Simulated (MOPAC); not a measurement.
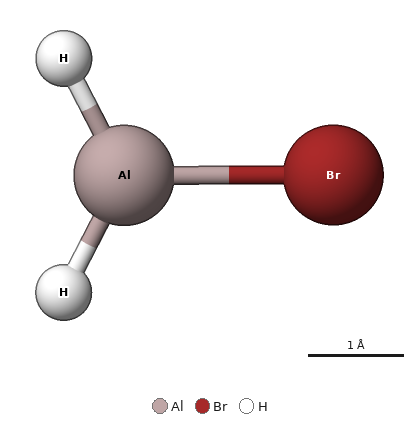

The starting structure (ball-and-stick view, seen on its broad side). Sticks mark near contacts. Bond lengths as drawn: Al–Br 2.20 Å and Al–H 1.40 Å.

# Geometry relaxation of AlH2Br (charge +1)

- system: AlH2Br, charge +1, multiplicity 2
- method: MNDO, unrestricted (MOPAC 23.2.5)

The geometry was optimised with MNDO.

The input (run.mop)
```
GNORM=0.05 CYCLES=300 DISP CHARGE=1 MNDO AUX(PRECISION=6) THREADS=1


Al    -0.144892 1    -0.058613 1    -0.101232 1
Br     1.647657 1     0.495067 1     1.052685 1
H     -0.500721 1    -1.408398 1    -0.112451 1
H     -0.823099 1     0.971570 1    -0.755032 1
```

Hardware: 1 thread of Arm Neoverse N1, 16 GiB of memory available, shared host.

Launched with:
```bash
mopac run.mop
```

What the program printed
```
MOPAC v23.2.5
MNDO CALCULATION RESULTS

 *  MNDO       - The MNDO Hamiltonian to be used
 *
 *
 *
 *                 CHARGE ON SYSTEM = +1
 *
 *
 *
 *  THREADS=1  - MULTI-THREADING NOT USED
 *  CYCLES=    - DO A MAXIMUM OF 300 STEPS
 *  GNORM      - EXIT WHEN GRADIENT NORM DROPS BELOW 0.050
 *  AUX        - OUTPUT AUXILIARY INFORMATION
 *  DISP       - PRINT DISPERSION AND HYDROGEN BOND ENERGIES
GNORM=0.05 CYCLES=300 DISP CHARGE=1 MNDO AUX(PRECISION=6) THREADS=1

   ATOM   CHEMICAL          X               Y               Z
  NUMBER   SYMBOL      (ANGSTROMS)     (ANGSTROMS)     (ANGSTROMS)

     1      Al         -0.14489200  *  -0.05861300  *  -0.10123200  *
     2      Br          1.64765700  *   0.49506700  *   1.05268500  *
     3       H         -0.50072100  *  -1.40839800  *  -0.11245100  *
     4       H         -0.82309900  *   0.97157000  *  -0.75503200  *

          CARTESIAN COORDINATES

    NO.       ATOM           X           Y           Z

     1        Al         -0.1449     -0.0586     -0.1012
     2        Br          1.6477      0.4951      1.0527
     3         H         -0.5007     -1.4084     -0.1125
     4         H         -0.8231      0.9716     -0.7550

           Empirical Formula: H2 Al Br  =     4 atoms

      MOLECULAR POINT GROUP   :   C2v

          UHF CALCULATION, NO. OF ALPHA ELECTRONS =    6
                           NO. OF BETA  ELECTRONS =    5

          Geometry optimization using EF

          DIAGONAL MATRIX USED AS START HESSIAN
```

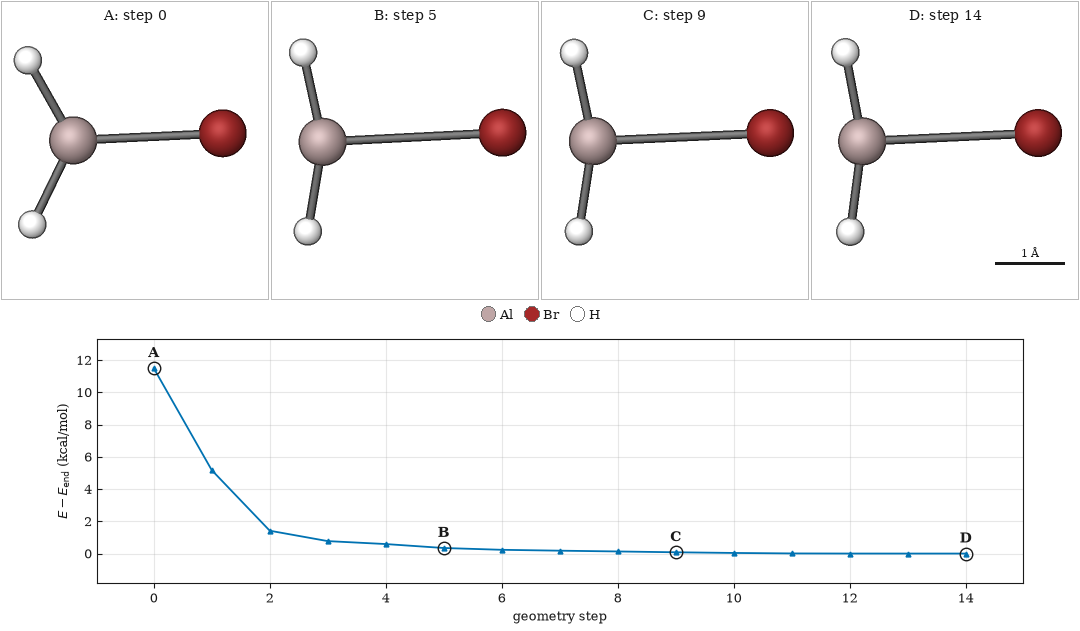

Frames of the relaxation (ball-and-stick view, seen at a tilt) above the curves, on which the letters mark them (steps are counted from 0).

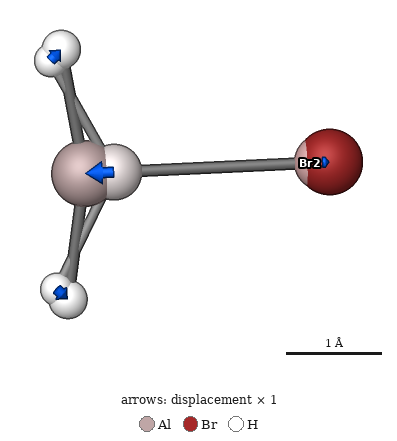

Start (faint) and end (solid) with the displacements as blue arrows, at true length (ball-and-stick view, seen at a tilt). The two geometries are laid on each other by the best rigid fit. Over 14 geometry steps the energy falls by 11.5 kcal/mol. Largest force component: 2.2 eV/Å at the start, 0.00087 eV/Å at the end. The atom that moves furthest after the best rigid fit is Al1 (0.31 Å). By element the largest moves are Al 0.31 Å, H 0.16 Å, Br 0.08 Å. Among the contacts that change: Al1–Br2 2.203 → 2.591 Å, Al1–H3 1.396 → 1.374 Å. Among the angles that change: H3–Al1–H4 125.9° → 162.3°, Br2–Al1–H3 117.0° → 98.9°. (Atoms are counted from 1 in the order of the input.)

```
 CYCLE:     1 TIME:   0.008 TIME LEFT:  2.00D  GRAD.:    76.218 HEAT:  239.5826
 CYCLE:     2 TIME:   0.008 TIME LEFT:  2.00D  GRAD.:    41.344 HEAT:  233.2580
 CYCLE:     3 TIME:   0.000 TIME LEFT:  2.00D  GRAD.:    18.654 HEAT:  229.5017
 CYCLE:     4 TIME:   0.000 TIME LEFT:  2.00D  GRAD.:    13.183 HEAT:  228.8571
 CYCLE:     5 TIME:   0.000 TIME LEFT:  2.00D  GRAD.:    11.437 HEAT:  228.6743
 CYCLE:     6 TIME:   0.008 TIME LEFT:  2.00D  GRAD.:     8.619 HEAT:  228.4296
 CYCLE:     7 TIME:   0.000 TIME LEFT:  2.00D  GRAD.:     5.875 HEAT:  228.3175
 CYCLE:     8 TIME:   0.000 TIME LEFT:  2.00D  GRAD.:     4.828 HEAT:  228.2632
 CYCLE:     9 TIME:   0.000 TIME LEFT:  2.00D  GRAD.:     4.458 HEAT:  228.2151
 CYCLE:    10 TIME:   0.008 TIME LEFT:  2.00D  GRAD.:     3.961 HEAT:  228.1640
 CYCLE:    11 TIME:   0.000 TIME LEFT:  2.00D  GRAD.:     3.110 HEAT:  228.1224
 CYCLE:    12 TIME:   0.000 TIME LEFT:  2.00D  GRAD.:     1.773 HEAT:  228.0923
 CYCLE:    13 TIME:   0.000 TIME LEFT:  2.00D  GRAD.:     0.743 HEAT:  228.0856
 CYCLE:    14 TIME:   0.008 TIME LEFT:  2.00D  GRAD.:     0.226 HEAT:  228.0848
 CYCLE:    15 TIME:   0.000 TIME LEFT:  2.00D  GRAD.:     0.034 HEAT:  228.0847

     GRADIENT =  0.03436 IS LESS THAN CUTOFF =  0.05000

 -------------------------------------------------------------------------------
 GNORM=0.05 CYCLES=300 DISP CHARGE=1 MNDO AUX(PRECISION=6) THREADS=1

     GEOMETRY OPTIMISED USING EIGENVECTOR FOLLOWING (EF).
     SCF FIELD WAS ACHIEVED

                              MNDO CALCULATION

          FINAL HEAT OF FORMATION =        228.08472 KCAL/MOL =     954.30647 KJ/MOL

          TOTAL ENERGY            =      -9551.96620 KCAL/MOL = ELECTRONIC ENERGY + CORE-CORE REPULSION
          ENERGY OF ATOMS         =       9780.05092 KCAL/MOL
                              SUM =        228.08472 KCAL/MOL
          DISPERSION ENERGY       =          0.00000 KCAL/MOL
                              SUM =        228.08472 KCAL/MOL = FINAL HEAT OF FORMATION

          TOTAL ENERGY            =       -414.21246 EV
          ELECTRONIC ENERGY       =       -632.60644 EV
          CORE-CORE REPULSION     =        218.39399 EV
          COSMO AREA              =        104.66 SQUARE ANGSTROMS
          COSMO VOLUME            =         91.60 CUBIC ANGSTROMS

          GRADIENT NORM           =          0.03436          =       0.01718 PER ATOM
          IONIZATION POTENTIAL    =         17.812180 EV
          ALPHA SOMO LUMO (EV)    =        -18.144 -5.958
          BETA  SOMO LUMO (EV)    =        -17.812 -8.677
          NO. OF ALPHA ELECTRONS  =          6
          NO. OF BETA  ELECTRONS  =          5
          MOLECULAR WEIGHT        =        108.9013         POINT GROUP:  C2v

          MOLECULAR DIMENSIONS (Angstroms)

            Atom       Atom       Distance
            H     3   Br     2     3.11511
            H     4   Br     2     2.44413
            H     3   Al     1     0.00014

          SCF CALCULATIONS        =         16

          WALL-CLOCK TIME         =      0.047 SECONDS
          COMPUTATION TIME        =      0.031 SECONDS

   ATOM   CHEMICAL          X               Y               Z
  NUMBER   SYMBOL      (ANGSTROMS)     (ANGSTROMS)     (ANGSTROMS)

     1      Al         -0.36025783  *  -0.12671678  *  -0.24559012  *
     2      Br          1.74370237  *   0.52601657  *   1.11934826  *
     3       H         -0.35631300  *  -1.48024489  *  -0.00703695  *
     4       H         -0.70837782  *   1.12021557  *  -0.70709675  *

                             CARTESIAN COORDINATES

   1   Al       -0.360257827    -0.126716784    -0.245590122
   2   Br        1.743702371     0.526016568     1.119348264
   3    H       -0.356313004    -1.480244886    -0.007036950
   4    H       -0.708377824     1.120215570    -0.707096751

           Empirical Formula: H2 Al Br  =     4 atoms

      MOLECULAR POINT GROUP   :   C2v

          ALPHA EIGENVALUES
 -33.65371 -20.99644 -20.05020 -18.58051 -18.33429 -18.14402  -5.95781  -5.38468
  -4.55743  -1.35577

           BETA EIGENVALUES
 -31.18643 -20.76759 -18.26308 -17.86080 -17.81218  -8.67674  -5.90056  -5.38818
  -4.53622  -1.34319

              NET ATOMIC CHARGES AND DIPOLE CONTRIBUTIONS

  ATOM NO.   TYPE          CHARGE      No. of ELECS.   s-Pop       p-Pop
    1         Al           1.224135        1.7759     1.01550     0.76037
    2         Br           0.165492        6.8345     1.99753     4.83698
    3          H          -0.194809        1.1948     1.19481
    4          H          -0.194818        1.1948     1.19482
 DIPOLE           X         Y         Z       TOTAL
 POINT-CHG.    -5.405    -1.677    -3.507     6.658
 HYBRID         0.193     0.060     0.125     0.237
 SUM           -5.212    -1.618    -3.382     6.421

          ATOMIC ORBITAL ELECTRON POPULATIONS

     Atom    s        px        py        pz
    1 Al   1.01550   0.10586   0.56880   0.08570
    2 Br   1.99753   1.87512   1.08038   1.88148
    3  H   1.19481
    4  H   1.19482

                    (SZ)    =    0.500000
                    (S**2)  =    0.751046

          ATOMIC ORBITAL SPIN POPULATIONS

    Atom   Total    s     px     py     pz
         Atomic
    1 Al -0.0192 -0.002 -0.010 -0.003 -0.005
    2 Br  1.0096  0.000  0.027  0.909  0.073
    3  H  0.0048  0.005
    4  H  0.0048  0.005

 *                    *
 * JOB ENDED NORMALLY *
 *                    *

 TOTAL JOB TIME:             0.05 SECONDS

 == MOPAC DONE ==
```

Trajectory as extended XYZ (Å, eV, eV/Å), 15 frames, from step=0 to step=14
```
4
Properties=species:S:1:pos:R:3:forces:R:3 step=0 energy=10.38929
Al   -0.1449   -0.0586   -0.1012   -2.1908  -0.6810  -1.4086
Br    1.6477    0.4951    1.0527    1.4567   0.4527   0.9372
H    -0.5007   -1.4084   -0.1125    0.3883  -0.0575   0.2841
H    -0.8231    0.9716   -0.7550    0.3458   0.2858   0.1873
4
Properties=species:S:1:pos:R:3:forces:R:3 step=1 energy=10.11502
Al   -0.2126   -0.0826   -0.1699   -1.0052  -0.5883  -0.4305
Br    1.6861    0.5074    1.0807    0.6782   0.2055   0.4261
H    -0.4959   -1.4092   -0.0573    0.3039  -0.4188   0.1995
H    -0.8199    0.9872   -0.7039    0.0230   0.8016  -0.1951
4
Properties=species:S:1:pos:R:3:forces:R:3 step=2 energy=9.95214
Al   -0.2890   -0.1167   -0.2342   -0.5679   0.2008  -0.0931
Br    1.7294    0.5218    1.1109    0.1040   0.0248   0.0417
H    -0.4822   -1.4407   -0.0108    0.2267  -0.3671   0.0801
H    -0.8242    1.0660   -0.6868    0.2373   0.1415  -0.0286
4
Properties=species:S:1:pos:R:3:forces:R:3 step=3 energy=9.92418
Al   -0.3289   -0.1267   -0.2661   -0.3831  -0.1240   0.1861
Br    1.7504    0.5284    1.1254   -0.0563  -0.0235  -0.0661
H    -0.4693   -1.4759    0.0158    0.2242   0.1329  -0.0722
H    -0.8176    1.0943   -0.6777    0.2153   0.0146  -0.0478
4
Properties=species:S:1:pos:R:3:forces:R:3 step=4 energy=9.91625
Al   -0.3458   -0.1327   -0.2719   -0.3130   0.0957   0.1463
Br    1.7582    0.5309    1.1303   -0.0945  -0.0363  -0.0867
H    -0.4591   -1.4775    0.0102    0.1836   0.0454  -0.0525
H    -0.8093    1.1048   -0.6858    0.2239  -0.1048  -0.0071
4
Properties=species:S:1:pos:R:3:forces:R:3 step=5 energy=9.90564
Al   -0.3738   -0.1382   -0.2762   -0.1327   0.1705   0.1072
Br    1.7693    0.5343    1.1370   -0.1396  -0.0479  -0.1057
H    -0.4357   -1.4828   -0.0076    0.1178  -0.0235  -0.0158
H    -0.7870    1.1088   -0.7055    0.1545  -0.0991   0.0143
4
Properties=species:S:1:pos:R:3:forces:R:3 step=6 energy=9.90078
Al   -0.3859   -0.1379   -0.2719   -0.0184   0.0930   0.0718
Br    1.7722    0.5350    1.1383   -0.1482  -0.0478  -0.1029
H    -0.4174   -1.4859   -0.0249    0.0797  -0.0382   0.0170
H    -0.7683    1.1039   -0.7223    0.0869  -0.0069   0.0141
4
Properties=species:S:1:pos:R:3:forces:R:3 step=7 energy=9.89843
Al   -0.3866   -0.1353   -0.2643    0.0319   0.0115   0.0369
Br    1.7697    0.5341    1.1363   -0.1390  -0.0431  -0.0914
H    -0.4047   -1.4872   -0.0361    0.0594  -0.0272   0.0393
H    -0.7551    1.0995   -0.7326    0.0478   0.0588   0.0152
4
Properties=species:S:1:pos:R:3:forces:R:3 step=8 energy=9.89635
Al   -0.3803   -0.1313   -0.2546    0.0399  -0.0512  -0.0030
Br    1.7634    0.5321    1.1320   -0.1131  -0.0339  -0.0706
H    -0.3931   -1.4875   -0.0420    0.0467  -0.0050   0.0529
H    -0.7432    1.0975   -0.7379    0.0266   0.0901   0.0207
4
Properties=species:S:1:pos:R:3:forces:R:3 step=9 energy=9.89413
Al   -0.3692   -0.1268   -0.2441    0.0175  -0.0912  -0.0451
Br    1.7539    0.5291    1.1256   -0.0664  -0.0188  -0.0379
H    -0.3794   -1.4869   -0.0406    0.0335   0.0279   0.0538
H    -0.7296    1.1001   -0.7370    0.0154   0.0822   0.0292
4
Properties=species:S:1:pos:R:3:forces:R:3 step=10 energy=9.89232
Al   -0.3606   -0.1245   -0.2394   -0.0106  -0.0844  -0.0579
Br    1.7463    0.5267    1.1207   -0.0224  -0.0056  -0.0098
H    -0.3676   -1.4855   -0.0303    0.0205   0.0483   0.0371
H    -0.7185    1.1076   -0.7282    0.0125   0.0417   0.0306
4
Properties=species:S:1:pos:R:3:forces:R:3 step=11 energy=9.89102
Al   -0.3572   -0.1249   -0.2411   -0.0223  -0.0368  -0.0349
Br    1.7424    0.5256    1.1184    0.0044   0.0017   0.0048
H    -0.3585   -1.4833   -0.0143    0.0069   0.0449   0.0094
H    -0.7104    1.1176   -0.7143    0.0110  -0.0097   0.0207
4
Properties=species:S:1:pos:R:3:forces:R:3 step=12 energy=9.89073
Al   -0.3588   -0.1263   -0.2446   -0.0123  -0.0020  -0.0085
Br    1.7430    0.5258    1.1189    0.0033   0.0008   0.0022
H    -0.3567   -1.4813   -0.0073    0.0019   0.0190  -0.0014
H    -0.7089    1.1209   -0.7078    0.0071  -0.0178   0.0077
4
Properties=species:S:1:pos:R:3:forces:R:3 step=13 energy=9.89069
Al   -0.3599   -0.1267   -0.2455   -0.0042   0.0033  -0.0010
Br    1.7435    0.5260    1.1193    0.0006   0.0000   0.0003
H    -0.3566   -1.4804   -0.0068    0.0009   0.0034  -0.0007
H    -0.7087    1.1206   -0.7069    0.0028  -0.0066   0.0014
4
Properties=species:S:1:pos:R:3:forces:R:3 step=14 energy=9.89069
Al   -0.3603   -0.1267   -0.2456   -0.0005   0.0009   0.0003
Br    1.7437    0.5260    1.1193   -0.0002  -0.0002  -0.0001
H    -0.3563   -1.4802   -0.0070    0.0002   0.0001   0.0002
H    -0.7084    1.1202   -0.7071    0.0004  -0.0008  -0.0004
```

Key numbers

| quantity | value |
| --- | --- |
| outcome | converged |
| total energy | −15.222027 hartree |
| dispersion energy | 0.000000 hartree |
| heat of formation | 228.08 kcal/mol |
| basis functions | 10 |
| largest force | 0.001 eV/Å |
| ⟨S²⟩ | 0.751 |
| peak memory | 0.072 GiB |

Notes

MOPAC's energies along a path are heats of formation.
